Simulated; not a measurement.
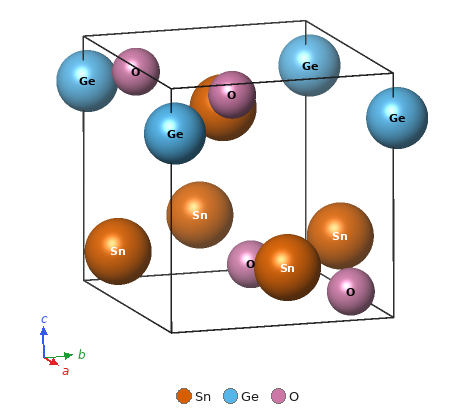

The figure gives a spheres-only picture of the atoms, viewed slightly off an axis. The box is the simulation cell; atoms on or close to its faces, edges and corners are drawn wherever they repeat.

Full input:
```yaml
crystal:
  lattice:
    - [5.177354149, 0.0005094092, 0.0012851392]
    - [-0.0790000786, 5.5485378711, -0.0039935232]
    - [-0.0244274762, -0.2146169867, 5.7637756131]
  atoms:
    - { symbol: Sn, position: [0.9432945254, 0.5451653993, 0.2211664222] }
    - { symbol: Sn, position: [0.4483246222, 0.9780835613, 0.2166061777] }
    - { symbol: Sn, position: [0.4396077151, 0.4550406194, 0.7730018776] }
    - { symbol: Ge, position: [0.9403232887, 0.0408772221, 0.8008979447] }
    - { symbol: O, position: [0.8061643588, 0.3511117705, 0.9109450626] }
    - { symbol: O, position: [0.3194878623, 0.6263565979, 0.0951669443] }
    - { symbol: O, position: [0.8179006413, 0.8794612498, 0.0743312779] }
    - { symbol: O, position: [0.2848969861, 0.1239035794, 0.9078812929] }
basis:
  ecutwfc: 500
kpoints:
  mp_grid: { grid: [6, 6, 6] }
  band_path:
    path:
      - [[0.0, 0.0, 0.0], [-0.5, 0.0, 0.0]]
      - [[0.0, 0.0, -0.5], [0.0, 0.0, 0.0], [0.0, -0.5, 0.0]]
      - [[0.5, -0.5, 0.5], [0.0, 0.0, 0.0], [0.0, -0.5, 0.5]]
      - [[0.5, -0.5, 0.0], [0.0, 0.0, 0.0], [-0.5, 0.0, 0.5]]
    npoints: 14
hamiltonian:
  xc: r2scan
scf:
  occupations: { method: gaussian, width: 0.02 }
  n_extra_bands: 20
output:
  forces: true
  stress: true
  eigenvalues: true
  populations: true
  dos: { projected: true, de: 0.02, nscf_kmesh: { grid: [9, 9, 9] } }
  bader: true
  write_density: true
  write_potential: true
  elf: true
  volumetric_format: npy
```
Run as:
```sh
dft run input.yaml --threads 4 --pin off --max-ram 8192MiB --backend cpu --events-out ev --progress --plain --runs-dir out
```

Results below were computed with DFT r2SCAN, scalar-relativistic, plane waves, PAW; the settings were a kinetic-energy cutoff of 500 eV, 6×6×6 k-mesh, Gaussian smearing of 0.02 eV, no spin polarisation.

Question: Give the Bader charge of each element.

Answer: Sn +1.34 e; Ge +1.28 e; O -1.33 e.

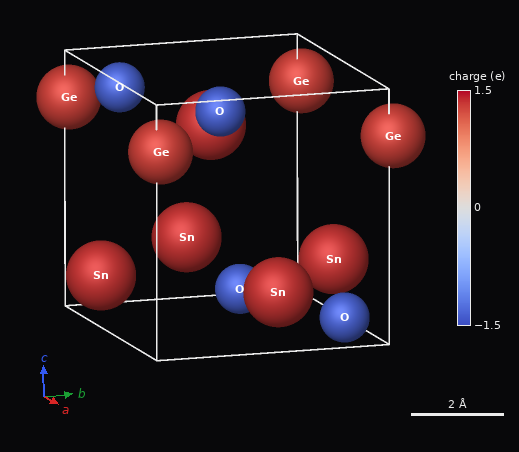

The atoms coloured by those charges.

Starting structure: a structure type filled with these elements by a generator (whether the compound takes this form wasn't checked). Earlier steps of the study may have refined or changed the cell and positions. It went into a calculation with the program.

Timing: the r2SCAN single point behind this (8 atoms in its input) took 4.4 min (wall time) on 4 threads of Arm Neoverse V2, with a peak memory of 2.8 GiB. The host was shared, so the time is rough. The program was a development build.
